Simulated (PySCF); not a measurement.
```xyz
15
charge 0, multiplicity 1
C    -0.7100   -1.5290    0.5540
N     0.1246   -0.5402   -0.0334
C     1.4595   -0.8447   -0.2233
C     2.1006    0.2594   -0.7145
C     1.1508    1.3403   -0.6437
C    -0.0823    0.8039   -0.1922
B    -1.4077    1.5771   -0.2836
Cl   -1.3745    3.2267   -0.7106
Cl   -2.9355    0.8957    0.2916
H    -0.1681   -2.5409    0.5263
H    -1.0549   -1.3407    1.5528
H    -1.6006   -1.6306   -0.1005
H     1.9032   -1.8222   -0.1583
H     3.1465    0.4241   -0.9097
H     1.3961    2.3418   -0.9850
```

Geometry: a frame of a GFN2-xTB molecular-dynamics simulation, not a minimum.

What structure does this define?

It has 15 atoms: 5 carbon, 6 hydrogen, 1 boron, 2 chlorine and 1 nitrogen (C₅H₆BCl₂N). As SMILES it reads `Cn1cccc1B(Cl)Cl`. Independent rings (smallest set): 1 of 5 members, 1 of them aromatic. Coordination, clear cases only: 1 C tetrahedral; 1 N trigonal planar; 3 C trigonal planar; 1 B trigonal planar.

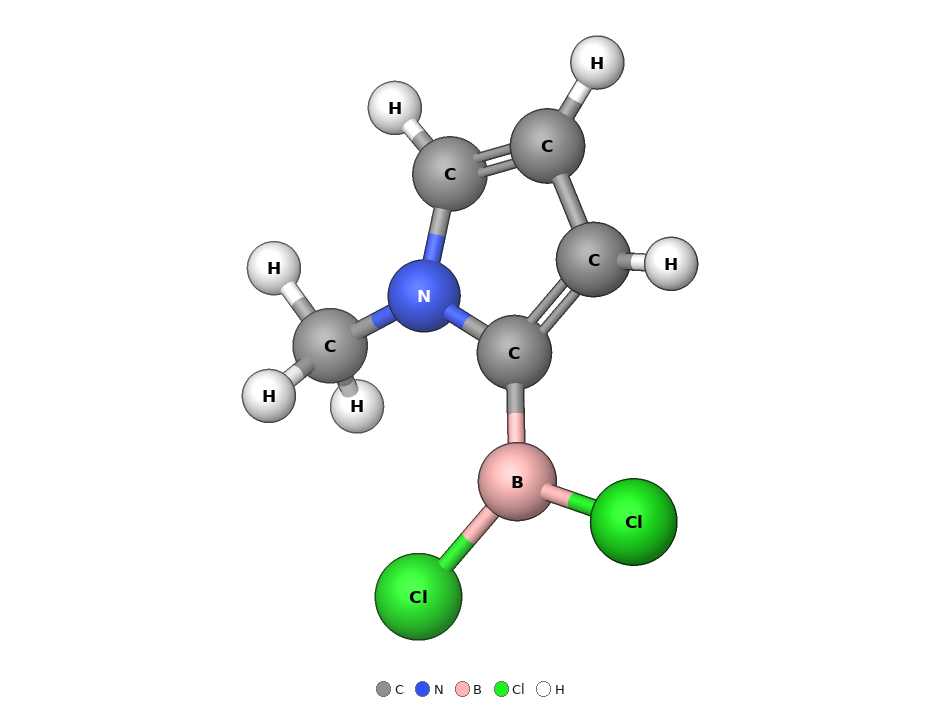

The PBE0/pcSseg-1 NMR shielding run behind this (15 atoms in its input) needed 2.4 min of wall time on one thread (processor not recorded).
